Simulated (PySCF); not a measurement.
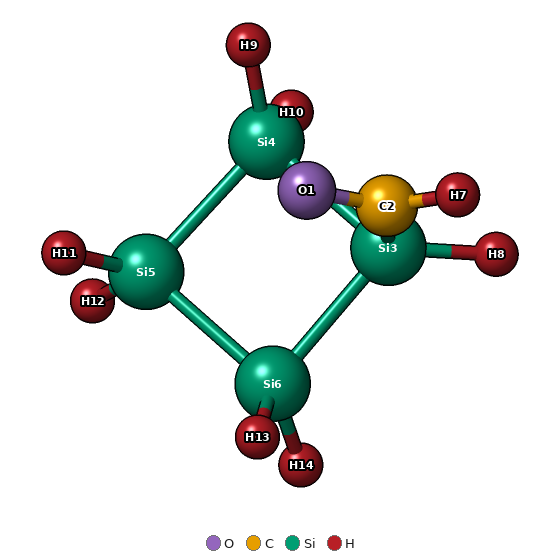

Geometry used (CH₈OSi₄, SMILES O=C[SiH]1[SiH2][SiH2][SiH2]1).

Kohn-Sham orbital energies near the frontier, ωB97X-D/def2-SVPD in PySCF, at a GFN2-xTB geometry (no frequency check), isolated molecule; empty levels in grey, levels within 0.03 eV side by side.

**Where do the frontier orbitals lie?**

HOMO at −8.83 eV, LUMO at −0.14 eV, 8.70 eV apart.

**On which atoms do HOMO and LUMO mostly sit?**

HOMO: O1 43 %, C2 20 %, Si3 14 %. LUMO: C2 32 %, O1 23 %, Si3 15 % (Löwdin shares).

**List the levels with the atoms that carry most of them (a dash for levels above zero or within 0.03 eV of another, where shares mean little).**

```csv
orbital,energy (eV),Löwdin shares
LUMO+1,0.10,–
LUMO,−0.14,"C2 32 %, O1 23 %, Si3 15 %"
HOMO,−8.83,"O1 43 %, C2 20 %, Si3 14 %"
HOMO−1,−9.47,"Si3 24 %, Si4/Si6 20 % each"
HOMO−2,−9.86,"Si6/Si4 23 % each, Si5 19 %"
```

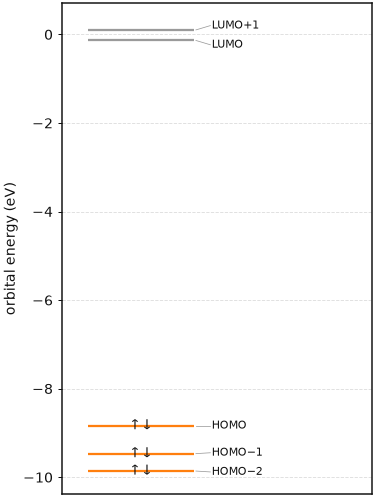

Known limits of this run: the tight-binding geometry is rougher than a DFT one and adds to the error; one conformer of a flexible molecule; empty levels above zero depend strongly on the basis.

Cost: the TDDFT wB97X-D/def2-SVPD run behind this (14 atoms in its input) needed 24 s of wall time on one thread of Intel Xeon 6975P-C, with a peak memory of 0.88 GiB. The host was shared with other jobs.
